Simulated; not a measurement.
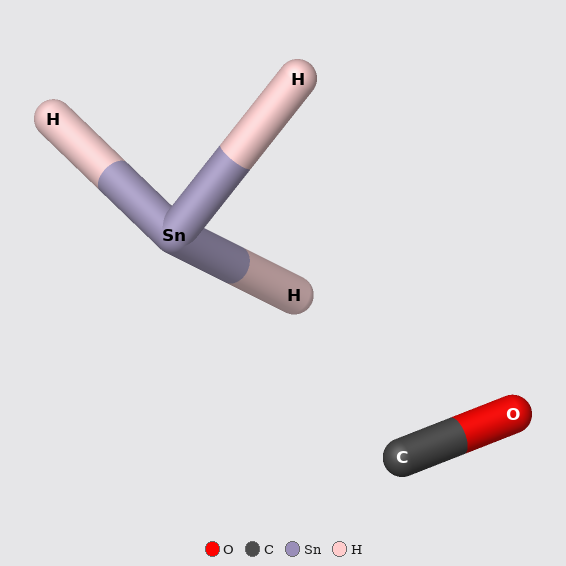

Stick drawing of a structure.

Charge −1, singlet. The geometry was computed by an optimisation with PBE0-D4/def2-TZVPD. No frequency run is at hand to confirm it as a minimum.

Q: What is the molecular formula?

A: CH₃OSn⁻, 6 atoms: 1 carbon, 3 hydrogen, 1 oxygen and 1 tin. Judged by distances it falls into 2 fragments: CO, SnH3.

Q: Give the symmetry (Schoenflies symbol).

A: Cs.

Q: How many atoms are distinct by symmetry?

A: 5: 1 O, 1 C, 1 Sn, 2 H, 1 H.

Q: How many bonds of each kind are drawn?

A: 3 Sn–H, 1 C–O. Sticks follow a distance rule.

Time and hardware: the PBE0-D4/def2-TZVPD relaxation behind this (6 atoms in its input) took 59 s of wall time on 2 threads of Arm Neoverse V2. The host was shared, and the program was a development build.
